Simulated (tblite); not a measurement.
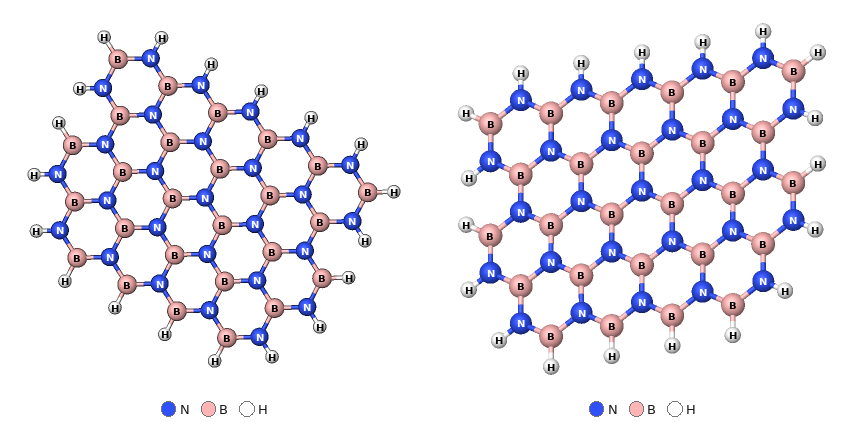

Two views of one molecule.

Geometry: a distorted geometry made from a computed force field structure, not a minimum.

Question: Count the atoms of each element.

Answer: B₂₆H₁₉N₂₇, 72 atoms: 26 boron, 19 hydrogen and 27 nitrogen.

Question: How many bonds of each kind are drawn?

Answer: 70 B–N, 11 N–H, 8 B–H. Sticks follow a distance rule.

Time and hardware: the GFN2-xTB geometry optimisation behind this (72 atoms in its input) needed 3.9 s on 8 threads of Intel Xeon 6975P-C, with a peak memory of 0.14 GiB. The host was shared with other jobs, which can slow a run.
